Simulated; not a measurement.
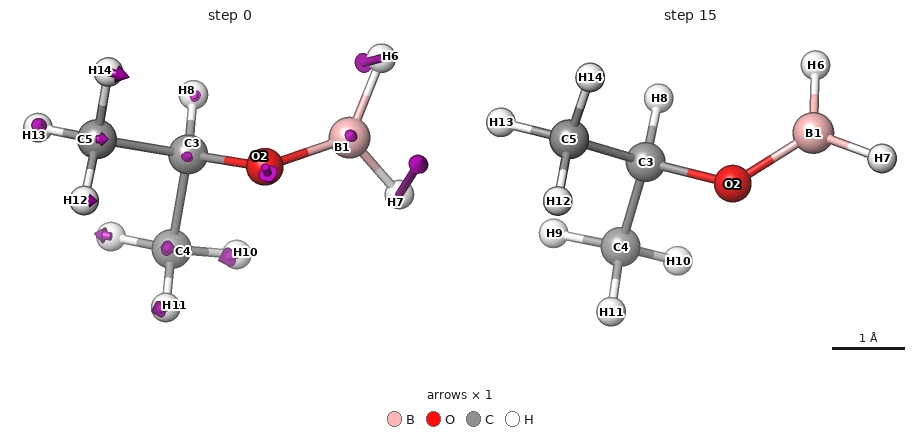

The structure of C$_{3}$H$_{9}$BO (coarse preliminary run) before (left) and after (right) a relaxation, at one scale. The purple arrows give the displacements, at their true length.

A ball-and-stick model, seen from a free direction.

The start comes from a force field.

Computed with RKS PBE-D4/def2-SVP. (force threshold 0.03 eV/Å; at most 200 steps)

Summarise the run.

Answer. After 14 accepted moves (15 points after the start) the energy has fallen by 31.9 kcal/mol. The largest force component goes from 5 to 0.0083 eV/Å. The line search rejected the trial step at point 12 of the run, counted from 0. H7 moves most after the best rigid fit: 1.53 Å. By element the largest moves are H 1.53 Å, O 0.41 Å, C 0.25 Å, B 0.18 Å. Near-neighbour distances that change, for instance: C4–H11 1.033 → 1.109 Å, C3–H8 1.049 → 1.115 Å, B1–O2 1.409 → 1.348 Å, C3–C4 1.570 → 1.525 Å. Among the angles between lasting bonds that change: B1–O2–C3 108.8° → 122.8°, H6–B1–H7 115.1° → 123.0°, C4–C3–C5 105.9° → 113.2°. Among other motions, groups turn about B1–O2 by about 90°, O2–C3 by about 30°. The run took about 60 core-seconds on a shared host.
